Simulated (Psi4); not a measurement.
**Run report: CH$_{3}$BF$_{3}$Ge (charge +2), energy and gradient calculation (part 1 of 2)**

The run: energy and gradient calculation of CH$_{3}$BF$_{3}$Ge, charge +2, multiplicity 2. Method and program: PBE/def2-SVP, UKS (Psi4 1.11).

The geometry is that of the parent species in another charge or spin state. The geometry comes from this level: GFN2-xTB.

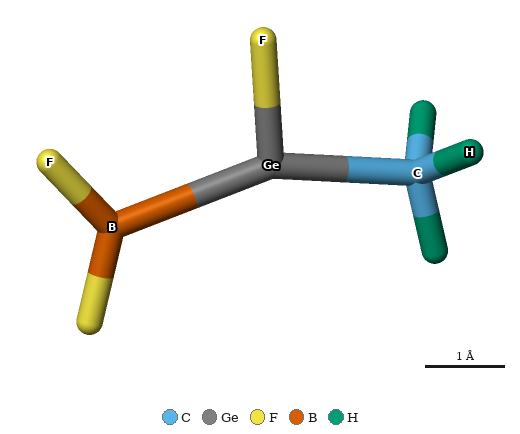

Fig. 1: The input geometry (stick view, seen at a tilt). Sticks mark near contacts.

The input (job.py)
```python
import psi4

psi4.set_memory('1600 MB')
psi4.set_num_threads(1)
psi4.core.set_output_file('psi4.out', False)

m = psi4.geometry("""
2 2
C
Ge 1 2.003447
F 2 1.729371 1 103.76596
B 2 2.228337 3 101.29543 1 179.92865
F 4 1.274379 2 115.3229 3 3.0259
F 4 1.276445 5 125.18282 2 179.91837
H 1 1.091959 2 111.81238 3 176.29358
H 1 1.09671 7 110.937 2 119.50696
H 1 1.096794 7 110.66542 8 121.01609
units angstrom
symmetry c1
no_reorient
no_com
""")

options = {'reference': 'uks', 'puream': True, 'e_convergence': 1e-09, 'd_convergence': 1e-08, 'scf_type': 'pk', 'dft_radial_points': 99, 'dft_spherical_points': 590, 'maxiter': 100}
psi4.set_options(options)

result, w = psi4.gradient("pbe/def2-SVP", return_wfn=True)
psi4.oeprop(w, "DIPOLE", "WIBERG_LOWDIN_INDICES", "QUADRUPOLE", title="PBE")
print('gradient / Eh bohr^-1')
print(result.np.round(6))
print(f'energy = {w.energy():.10f} Eh')
```

Launched with:
```bash
python job.py
```

Log
```
gradient() will perform analytic gradient computation.

   => Loading Basis Set <=

    Name: DEF2-SVP
    Role: ORBITAL
    Keyword: BASIS

         ---------------------------------------------------------
                                   SCF
                              UKS Reference
                        1 Threads,   1525 MiB Core
         ---------------------------------------------------------

  ==> Geometry <==

    Molecular point group: c1
    Full point group: C1

    Geometry (in Angstrom), charge = 2, multiplicity = 2:

       Center              X                  Y                   Z               Mass
    ------------   -----------------  -----------------  -----------------  -----------------
         C            0.000895145206    -0.146544241993    -2.615773305895    12.000000000000
         GE           0.000895145206    -0.146544241993    -0.612326305895    73.921177761000
         F            0.000895145206    -1.826240484402    -0.200811313609    18.998403162730
         B           -0.001826035641     0.797354595445     1.406221034503    11.009305360000
         F            0.058034856548    -0.013761635172     2.387316834952    18.998403162730
         F           -0.062455108401     2.068488206325     1.505494882287    18.998403162730
         H           -0.064639827639     0.865116125241    -3.021510815109     1.007825032230
         H           -0.853044961898    -0.754314689229    -2.938533590077     1.007825032230
         H            0.927768733188    -0.634639534539    -2.940773945480     1.007825032230

  Running in c1 symmetry.

  Rotational constants: A =      0.14622  B =      0.04766  C =      0.03621 [cm^-1]
  Rotational constants: A =   4383.46980  B =   1428.90614  C =   1085.41395 [MHz]
  Nuclear repulsion =  431.116030251752250

  Charge       = 2
  Multiplicity = 2
  Electrons    = 71
  Nalpha       = 36
  Nbeta        = 35

  ==> Algorithm <==

  SCF Algorithm Type is PK.
  DIIS enabled.
  MOM disabled.
  Fractional occupation disabled.
  Guess Type is SAD.
  Energy threshold   = 1.00e-09
  Density threshold  = 1.00e-08
  Integral threshold = 1.00e-12

  ==> Primary Basis <==

  Basis Set: DEF2-SVP
    Blend: DEF2-SVP
    Number of shells: 51
    Number of basis functions: 117
    Number of Cartesian functions: 125
    Spherical Harmonics?: true
    Max angular momentum: 2

  ==> DFT Potential <==

   => LibXC <=

    Version 7.1.2

   => Composite Functional: PBE <=

    PBE GGA Exchange-Correlation Functional

    Deriv               =              1
    GGA                 =           TRUE
    Meta                =          FALSE

    Exchange Hybrid     =          FALSE
    MP2 Hybrid          =          FALSE

   => Exchange Functionals <=

    1.0000     XC_GGA_X_PBE

   => Correlation Functionals <=

    1.0000     XC_GGA_C_PBE

   => LibXC Density Thresholds  <==

    XC_GGA_C_PBE:  1.00E-12
    XC_GGA_X_PBE:  1.00E-15

   => Molecular Quadrature <=

    Radial Scheme          =       TREUTLER
    Pruning Scheme         =           NONE
    Nuclear Scheme         =       TREUTLER

    Blocking Scheme        =         OCTREE
    BS radius alpha        =              1
    Pruning alpha          =              1
    Radial Points          =             99
    Spherical Points       =            590
    Total Points           =         499208
    Total Blocks           =           3588
    Max Points             =            256
    Max Functions          =            113
    Weights Tolerance      =       1.00E-15

  ==> Integral Setup <==

  Using in-core PK algorithm.
   Calculation information:
      Number of atoms:                   9
      Number of AO shells:              51
      Number of primitives:            105
      Number of atomic orbitals:       125
      Number of basis functions:       117

      Integral cutoff                 1.00e-12
      Number of threads:                 1

  Performing in-core PK
  Using 47658312 doubles for integral storage.
  We computed 635493 shell quartets total.
  Whereas there are 879801 unique shell quartets.

  ==> DiskJK: Disk-Based J/K Matrices <==

    J tasked:                  Yes
    K tasked:                   No
    wK tasked:                  No
    Memory [MiB]:             1029
    Schwarz Cutoff:          1E-12

  Cached 10.0% of DFT collocation blocks in 0.101 [GiB].

  Minimum eigenvalue in the overlap matrix is 6.0103931152E-03.
  Reciprocal condition number of the overlap matrix is 1.1742486185E-03.
    Using symmetric orthogonalization.

  ==> Pre-Iterations <==

  SCF Guess: Superposition of Atomic Densities via on-the-fly atomic UHF (no occupation information).

   -------------------------
    Irrep   Nso     Nmo
   -------------------------
     A        117     117
   -------------------------
    Total     117     117
   -------------------------

  ==> Iterations <==

                        Total Energy        Delta E     RMS |[F,P]|

   @UKS iter SAD: -2436.53599049933928   -2.43654e+03   0.00000e+00
   @UKS iter   1: -2437.79563183390701   -1.25964e+00   2.14325e-02 ADIIS/DIIS
   @UKS iter   2: -2434.28744800586446    3.50818e+00   4.30329e-02 ADIIS/DIIS
   @UKS iter   3: -2439.17018933995587   -4.88274e+00   5.25092e-03 ADIIS/DIIS
   @UKS iter   4: -2438.65044767785457    5.19742e-01   1.00999e-02 ADIIS/DIIS
   @UKS iter   5: -2439.25611254746536   -6.05665e-01   2.29730e-03 ADIIS/DIIS
   @UKS iter   6: -2439.29165967332710   -3.55471e-02   1.03473e-03 ADIIS/DIIS
   @UKS iter   7: -2439.29813721790424   -6.47754e-03   1.25241e-04 ADIIS/DIIS
   @UKS iter   8: -2439.29823453574545   -9.73178e-05   8.64531e-05 DIIS
   @UKS iter   9: -2439.29825516251640   -2.06268e-05   6.91840e-05 DIIS
   @UKS iter  10: -2439.29827696964594   -2.18071e-05   2.51633e-05 DIIS
   @UKS iter  11: -2439.29828017514046   -3.20549e-06   1.25190e-05 DIIS
   @UKS iter  12: -2439.29828138101311   -1.20587e-06   2.85481e-06 DIIS
   @UKS iter  13: -2439.29828144216253   -6.11494e-08   8.36005e-07 DIIS
   @UKS iter  14: -2439.29828144695603   -4.79349e-09   3.65117e-07 DIIS
   @UKS iter  15: -2439.29828144794692   -9.90894e-10   4.37741e-08 DIIS
   @UKS iter  16: -2439.29828144796238   -1.54614e-11   1.57996e-08 DIIS
   @UKS iter  17: -2439.29828144796329   -9.09495e-13   7.39583e-09 DIIS
  Energy and wave function converged.

  ==> Post-Iterations <==

   Electrons on quadrature grid:
      Nalpha   =   35.9999997861 ; deviation = -2.139e-07
      Nbeta    =   34.9999998541 ; deviation = -1.459e-07
      Ntotal   =   70.9999996402 ; deviation = -3.598e-07

   @Spin Contamination Metric:   2.654576558E-03
   @S^2 Expected:                7.500000000E-01
   @S^2 Observed:                7.526545766E-01
   @S   Expected:                5.000000000E-01
   @S   Observed:                5.000000000E-01

    Orbital Energies [Eh]
    ---------------------

    Alpha Occupied:

       1A   -397.575709     2A    -49.705174     3A    -44.334420
       4A    -44.331433     5A    -44.331155     6A    -24.734749
       7A    -24.733437     8A    -24.724892     9A    -10.374316
      10A     -7.104239    11A     -6.527283    12A     -4.750361
      13A     -4.742448    14A     -4.741087    15A     -1.658640
      16A     -1.650146    17A     -1.649952    18A     -1.649250
      19A     -1.644274    20A     -1.568415    21A     -1.547130
      22A     -1.493406    23A     -1.089421    24A     -0.975035
      25A     -0.932082    26A     -0.914968    27A     -0.882093
      28A     -0.871495    29A     -0.827260    30A     -0.819222
      31A     -0.814891    32A     -0.811256    33A     -0.800805
      34A     -0.794992    35A     -0.790702    36A     -0.751682

    Alpha Virtual:

      37A     -0.593220    38A     -0.534341    39A     -0.463990
      40A     -0.450484    41A     -0.330242    42A     -0.292401
      43A     -0.277852    44A     -0.263527    45A     -0.249026
      46A     -0.209423    47A     -0.184219    48A     -0.150116
      49A     -0.120326    50A     -0.093137    51A     -0.071234
      52A     -0.063899    53A     -0.039685    54A     -0.032181
      55A     -0.013471    56A      0.003380    57A      0.043546
      58A      0.061602    59A      0.100171    60A      0.111808
      61A      0.164171    62A      0.233681    63A      0.237037
      64A      0.248608    65A      0.313928    66A      0.423043
      67A      0.571327    68A      0.580395    69A      0.643560
      70A      0.675475    71A      0.700958    72A      0.742935
      73A      0.760136    74A      0.762013    75A      0.787199
      76A      0.792097    77A      0.816334    78A      0.877389
      79A      0.878420    80A      0.948863    81A      1.042045
      82A      1.077915    83A      1.115760    84A      1.191006
      85A      1.210971    86A      1.249317    87A      1.261156
      88A      1.284387    89A      1.313498    90A      1.439928
      91A      1.468731    92A      1.662825    93A      1.739362
      94A      1.789416    95A      1.862244    96A      1.910792
      97A      1.919168    98A      1.970419    99A      2.058004
     100A      2.198794   101A      2.383092   102A      2.384775
     103A      2.497007   104A      2.503229   105A      2.512215
     106A      2.528792   107A      2.540638   108A      2.553357
     109A      2.563501   110A      2.586128   111A      2.745394
     112A      2.752575   113A      2.897354   114A      2.935150
     115A      3.078429   116A      3.288075   117A      3.405917

    Beta Occupied:

       1A   -397.575376     2A    -49.704948     3A    -44.334294
       4A    -44.331108     5A    -44.330505     6A    -24.731801
       7A    -24.730925     8A    -24.719684     9A    -10.369762
      10A     -7.102493    11A     -6.526718    12A     -4.750211
      13A     -4.742064    14A     -4.739758    15A     -1.658140
      16A     -1.649756    17A     -1.648099    18A     -1.648068
      19A     -1.642726    20A     -1.563159    21A     -1.541553
      22A     -1.483123    23A     -1.074983    24A     -0.961185
      25A     -0.928241    26A     -0.908726    27A     -0.871655
      28A     -0.868804    29A     -0.811599    30A     -0.810234
      31A     -0.808605    32A     -0.807337    33A     -0.792357
      34A     -0.789953    35A     -0.782266

    Beta Virtual:

      36A     -0.723377    37A     -0.587888    38A     -0.514863
      39A     -0.458778    40A     -0.444387    41A     -0.324372
      42A     -0.282941    43A     -0.272150    44A     -0.259686
      45A     -0.243501    46A     -0.205411    47A     -0.176377
      48A     -0.144560    49A     -0.115759    50A     -0.089642
      51A     -0.068433    52A     -0.056902    53A     -0.036412
      54A     -0.027775    55A     -0.009374    56A      0.007462
      57A      0.047551    58A      0.070651    59A      0.102888
      60A      0.117195    61A      0.168914    62A      0.237531
      63A      0.241298    64A      0.257809    65A      0.330286
      66A      0.428354    67A      0.581517    68A      0.584997
      69A      0.646760    70A      0.680033    71A      0.710873
      72A      0.748061    73A      0.763202    74A      0.771012
      75A      0.793022    76A      0.797413    77A      0.822134
      78A      0.880430    79A      0.888598    80A      0.959041
      81A      1.043801    82A      1.083110    83A      1.120318
      84A      1.196311    85A      1.216826    86A      1.252830
      87A      1.267189    88A      1.291342    89A      1.325736
      90A      1.450529    91A      1.478132    92A      1.679819
      93A      1.742520    94A      1.789970    95A      1.868077
      96A      1.919018    97A      1.929106    98A      1.975357
      99A      2.064150   100A      2.207098   101A      2.389372
     102A      2.391332   103A      2.501700   104A      2.507718
     105A      2.519991   106A      2.542873   107A      2.554952
     108A      2.561108   109A      2.566271   110A      2.599441
     111A      2.747091   112A      2.762343   113A      2.903738
     114A      2.939165   115A      3.084871   116A      3.292753
     117A      3.411812

    Final Occupation by Irrep:
              A
    DOCC [    35 ]
    SOCC [     1 ]
    NA   [    36 ]
    NB   [    35 ]

  @UKS Final Energy: -2439.29828144796329

   => Energetics <=

    Nuclear Repulsion Energy =            431.1160302517522496
    One-Electron Energy =               -4222.2046631863086077
    Two-Electron Energy =                1471.4236584653999671
    DFT Exchange-Correlation Energy =    -119.6333069788070986
    Empirical Dispersion Energy =           0.0000000000000000
    VV10 Nonlocal Energy =                  0.0000000000000000
    Total Energy =                      -2439.2982814479632907

  UHF NO Occupations:
  HONO-2 :   34  A 1.9998479
  HONO-1 :   35  A 1.9990595
  HONO-0 :   36  A 1.0000000
  LUNO+0 :   37  A 0.0009405
  LUNO+1 :   38  A 0.0001521
  LUNO+2 :   39  A 0.0000901
  LUNO+3 :   40  A 0.0000412

Computation Completed

Properties will be evaluated at   0.000000,   0.000000,   0.000000 [a0]

Properties computed using the SCF density matrix

 Multipole Moments:
```

Time and hardware: the Psi4 run behind this (9 atoms in its input) needed 1.8 min on one thread of Intel Xeon Platinum 8259CL (Skylake/Cascade Lake). The host was shared with other jobs, which can slow a run.
